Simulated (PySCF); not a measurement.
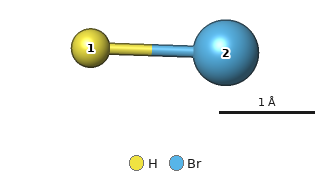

Fig. 1: The structure as given in the input (ball-and-stick view, seen at a tilt; atoms are numbered from 1 in the order of the input). Bond lengths as drawn: Br–H 1.43 Å.

## Geometry relaxation, with input and output: HBr

The run: geometry relaxation of HBr. Method and program: RKS PBE0-D4/def2-TZVP, density fitting (PySCF 2.14.0).

## Input file
```python
import json, numpy as np
from pyscf import gto, scf, dft, mp, cc
EV, BOHR = 27.211386245988, 0.529177210903
mol = gto.M(atom="""
H 1.715048 0.789505 0.995782
Br 0.746735 0.161647 1.836114
""", basis="def2-tzvp", charge=0, spin=0, max_memory=7225, verbose=0)
def mean_field(mol, dm=None):
    mf = dft.RKS(mol, xc="pbe0").density_fit()
    mf.conv_tol = 1e-9; mf.grids.level = 4
    mf.kernel(dm0=dm)
    if not mf.converged: mf = mf.newton().run(mf.mo_coeff, mf.mo_occ)
    assert mf.converged
    return mf
def d4(mol):
    from pyscf.dispersion.dftd4 import DFTD4Dispersion
    real = gto.M(atom=[(mol.atom_pure_symbol(i), mol.atom_coord(i)) for i in range(2)], unit='B', charge=mol.charge, spin=None, basis='def2-svp', verbose=0)
    r = DFTD4Dispersion(real, xc="pbe0", atm=True).get_dispersion(grad=True); return r["energy"], r["gradient"]
def energy_and_gradient(mol, dm=None):
    mf = mean_field(mol, dm); e, g = d4(mol)
    return mf, (mf.e_tot + e) * EV, (mf.nuc_grad_method().kernel()[:2] + g) * EV / BOHR
out = {}
# rational-function steps on a BFGS-updated Hessian; the first Hessian (eV/A^2) comes from GFN2-xTB
H = np.load("h0.npy"); x = mol.atom_coords(unit="A").ravel(); dm = old = None; trust = 0.2; steps = []
for it in range(90):
    mol.set_geom_(x.reshape(-1, 3), unit="A"); mf, e, g = energy_and_gradient(mol, dm); g = g.ravel(); dm = mf.make_rdm1()
    print(f"relax step {it + 1}: E = {e:.6f} eV, largest force component {abs(g).max():.4f} eV/A", flush=True); steps.append([e, x.reshape(-1, 3).tolist(), (-g).reshape(-1, 3).tolist()])
    if abs(g).max() < 0.008: out['converged'] = True; break
    if old is not None:
        s, z = x - old[0], g - old[1]
        if s @ z > 1e-8: H = H + np.outer(z, z) / (s @ z) - np.outer(H @ s, H @ s) / (s @ H @ s)
        trust = max(0.03, trust / 2) if e > old[2] + 1e-4 else min(0.35, trust * 1.3)
    w, V = np.linalg.eigh(H); w = np.maximum(abs(w), 0.08); f = V.T @ g; M = np.diag(np.append(w, 0.0)); M[-1, :-1] = M[:-1, -1] = f
    dx = V @ (-f / (w - np.linalg.eigvalsh(M)[0])); big = np.linalg.norm(dx.reshape(-1, 3), axis=1).max(); dx *= min(1, trust / big)
    old = (x, g, e); x = x + dx
out.update(energy=e, forces=steps[-1][2], positions=steps[-1][1], steps=steps)
out['s2'] = mf.spin_square()[0]; out['nelec'] = mol.nelec
print(f"Total energy {out['energy']:.6f} eV, <S^2> {out['s2']:.4f}")
json.dump(out, open("out.json", "w"), default=float)
```

Run on 4 threads of INTEL XEON PLATINUM @ 2.10GHz, 23 GiB of memory available, shared host.

Launched with:
```bash
OMP_NUM_THREADS=4 python run.py
```

## Output
```
relax step 1: E = -70054.578920 eV, largest force component 0.1220 eV/A
relax step 2: E = -70054.579374 eV, largest force component 0.0663 eV/A
relax step 3: E = -70054.579555 eV, largest force component 0.0012 eV/A
```

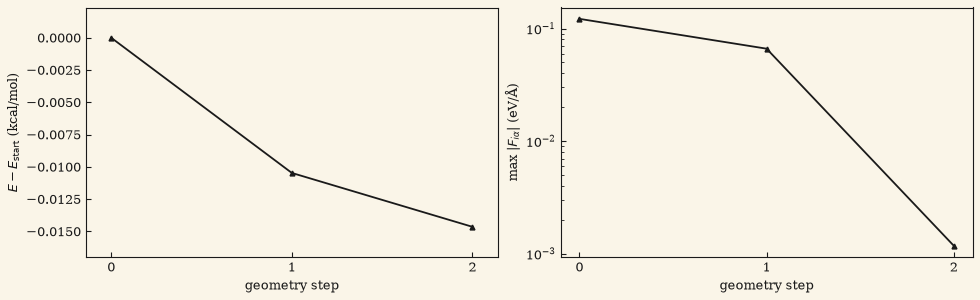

Fig. 2: Progress of the relaxation, step by step (the first geometry is step 0 here and step 1 in the log). Over 2 geometry steps the energy falls by 0.01 kcal/mol. The largest force component goes from 0.12 to 0.0012 eV/Å. No atom moves by more than 0.005 Å after the best rigid fit. Among the contacts that change: H1–Br2 1.428 → 1.421 Å. (Atoms are counted from 1 in the order of the input.)

```
Total energy -70054.579555 eV, <S^2> 0.0000
```

## Trajectory as extended XYZ (Å, eV, eV/Å), 3 frames, from step=1 to step=3
```
2
Properties=species:S:1:pos:R:3:forces:R:3 step=1 energy=-70054.57892
H     1.7150    0.7895    0.9958   -0.1219  -0.0791   0.1058
Br    0.7467    0.1616    1.8361    0.1220   0.0791  -0.1058
2
Properties=species:S:1:pos:R:3:forces:R:3 step=2 energy=-70054.57937
H     1.7115    0.7872    0.9991    0.0663   0.0430  -0.0575
Br    0.7504    0.1641    1.8332   -0.0662  -0.0429   0.0575
2
Properties=species:S:1:pos:R:3:forces:R:3 step=3 energy=-70054.57956
H     1.7128    0.7881    0.9981   -0.0012  -0.0008   0.0010
Br    0.7492    0.1633    1.8344    0.0012   0.0008  -0.0010
```

## Results in brief

```json
{"quantity": "outcome", "value": "converged"}
{"quantity": "total energy", "value": "−70054.5796 eV"}
{"quantity": "largest force (length of the vector) at the end", "value": "0.002 eV/Å"}
{"quantity": "wall time", "value": "2.6 s (CPU time 7.3 s)"}
{"quantity": "peak memory", "value": "0.42 GiB"}
```

Hardware: 4 threads of Intel Xeon Platinum 8581C. The machine was shared with other jobs.
